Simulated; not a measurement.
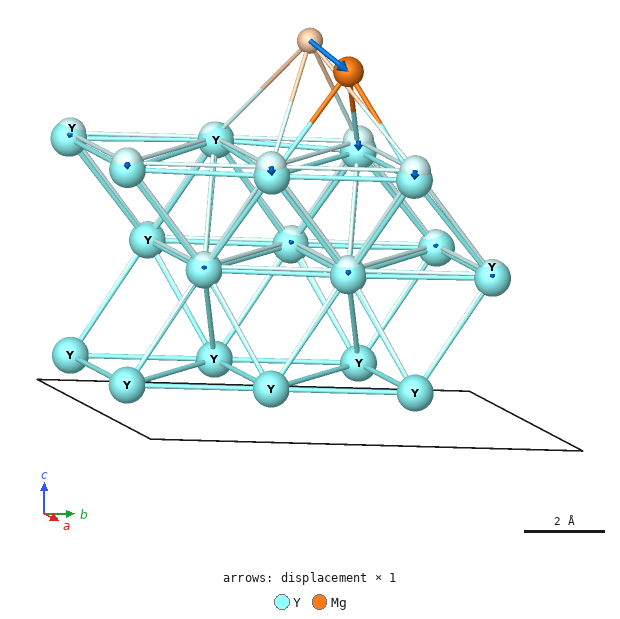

This is a constrained relaxation of a slab of composition Y₁₈Mg. The starting structure is drawn faded, the final one solid; blue arrows show the displacements, at their true length.

Style: ball-and-stick. Shown: the cell of the calculation, outlined in the plane, without the vacuum (origin shifted), slightly off an axis.

It is Mg on Y(0001), set down by a guess. The run was meant to prepare an end point of a later path (adatom hop) calculation, from a guessed geometry; whether the relaxed structure still is that end point isn't judged here. 6 atoms are held fixed.

These are results of an electronic-structure code, DFT PBE-D3(BJ), scalar-relativistic, plane waves, PAW, not measurements. Set-up: plane-wave cutoff 420 eV; k-point mesh 3 × 2 × 1; occupations fermi dirac; smearing width 0.15 eV; no spin polarisation; atoms relaxed in a fixed cell; force threshold 0.03 eV/Å; at most 60 steps.

> What did the optimiser do to the structure, and how much energy did it gain?

The Mg atom moves most: 1.31 Å at 59° to the normal (−c side). Largest moves by element: Mg 1.31 Å, Y 0.26 Å. The cell stays as it was. Some distances before and after: Mg–Y 4.366 → 3.268 Å, Mg–Y 4.257 → 4.787 Å, Mg–Y 3.509 → 3.255 Å, Mg–Y 3.399 → 3.267 Å. Among the angles between lasting bonds that change: Y–Mg–Y 63.8° → 67.3°. The energy falls by 0.315 eV per cell of the calculation in 12 accepted moves (13 points after the start). Largest force component left free by the constraints: 0.34 eV/Å at the start, 0.0018 eV/Å at the end. The line search rejected the trial step at point 11 of the run, counted from 0. The forces were under the threshold at step 5 (counted from 0), but the run went on from there.

Limits of the set-up: the periodic images lie only 7.3 Å apart, so the values are limited by the cell's size.

The PBE-D3(BJ) relaxation behind this (19 atoms in its input) took 76 s of wall time on 4 threads of AMD EPYC 9R45 (Zen 5), with a peak memory of 2.9 GiB. Launch command: `dft run input.yaml --threads 4 --pin off --max-ram 10240MiB --backend cpu --events-out ev --progress --plain --runs-dir out`. The host was shared, so the time is rough. The program was a development build.
